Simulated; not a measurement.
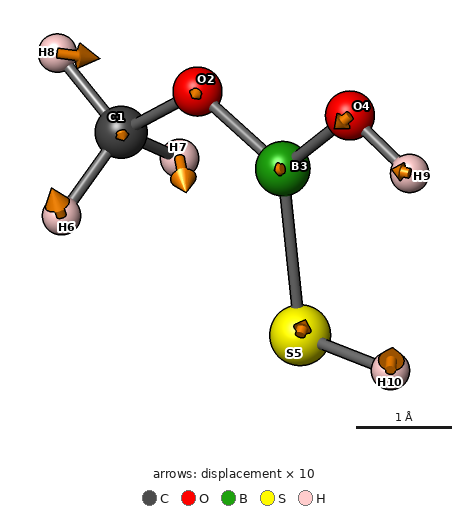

This is a relaxation of CH$_{5}$BO$_{2}$S. The starting structure is drawn; orange arrows show the displacements, 10 times their true length. The two geometries are superimposed by the best rigid fit.

Style: ball-and-stick. Shown from a free direction.

The start comes from PBE-D4/def2-SVP.

Theory: RKS PBE0-D4/def2-TZVP.

Input
```yaml
crystal:
  periodic: [false, false, false]
  atoms:
    - {symbol: C, position_ang: [-1.072049, -1.106195, -0.720111]}
    - {symbol: O, position_ang: [-0.457960, -0.765152, 0.506711]}
    - {symbol: B, position_ang: [0.410336, 0.277413, 0.639032]}
    - {symbol: O, position_ang: [0.922842, 0.484461, 1.892657]}
    - {symbol: S, position_ang: [0.813364, 1.302178, -0.856286]}
    - {symbol: H, position_ang: [-0.321756, -1.323438, -1.513714]}
    - {symbol: H, position_ang: [-1.738946, -0.293924, -1.087304]}
    - {symbol: H, position_ang: [-1.684983, -2.015597, -0.561150]}
    - {symbol: H, position_ang: [1.534092, 1.235907, 1.943574]}
    - {symbol: H, position_ang: [1.678259, 2.153245, -0.240508]}
basis:
  gaussian: {orbitals: def2-TZVP}
hamiltonian: {xc: pbe0, dispersion: d4}
relax: {f_tol: 0.005, max_steps: 150}
```

> What did the optimiser do to the structure, and how much energy did it gain?

After 8 geometry steps the energy has fallen by 0.87 kcal/mol. The largest force component goes from 0.51 to 0.0049 eV/Å. The forces were under the threshold at step 5 (counted from 0), but the run went on from there. The atom that moves furthest after the best rigid fit is H7 (0.056 Å). Largest moves by element: H 0.056 Å, O 0.024 Å, S 0.021 Å, B 0.012 Å, C 0.012 Å. Among the contacts that change: S5–H10 1.361 → 1.341 Å, C1–H6 1.114 → 1.094 Å, B3–S5 1.857 → 1.842 Å, O4–H9 0.970 → 0.957 Å. The run took roughly 70 core-seconds on a shared host.
